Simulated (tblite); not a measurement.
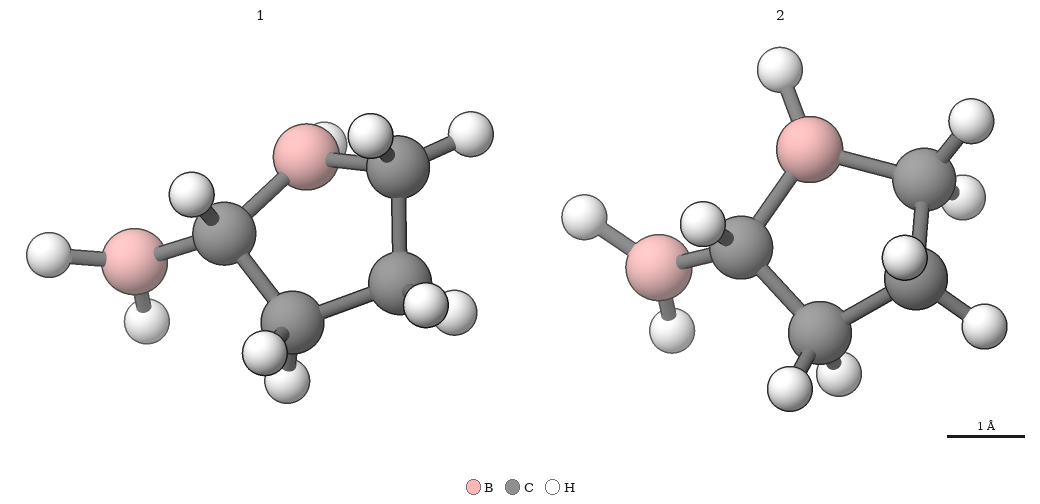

Two geometries of C$_{4}$H$_{10}$B$_{2}$, drawn at one scale. One is the start of a relaxation, the other its converged end. A ball-and-stick model, seen at a tilt.

These are results of tblite, GFN2-xTB geometry optimisation, gas phase, not measurements. 

Question: Which one is relaxed?

Answer: Structure 2 is the relaxed one. The atom that moves furthest after the best rigid fit is an H atom (1.71 Å). Largest moves by element: H 1.71 Å, C 0.44 Å, B 0.43 Å. Among the contacts that change: C–C 1.504 → 1.542 Å, B–C 1.610 → 1.573 Å, C–H 1.119 → 1.091 Å, B–C 1.580 → 1.553 Å. Bond angles that change, for instance: B–C–H 107.8° → 116.7°, H–C–H 114.5° → 106.0°, C–B–C 100.2° → 106.8°. Among other motions, torsion angles change about C–C by about 70°, C–C by about 50°. Over 124 geometry steps the energy falls by 23.0 kcal/mol. The run took 0.62 s on 1 thread of Arm Neoverse V1, on a shared host.
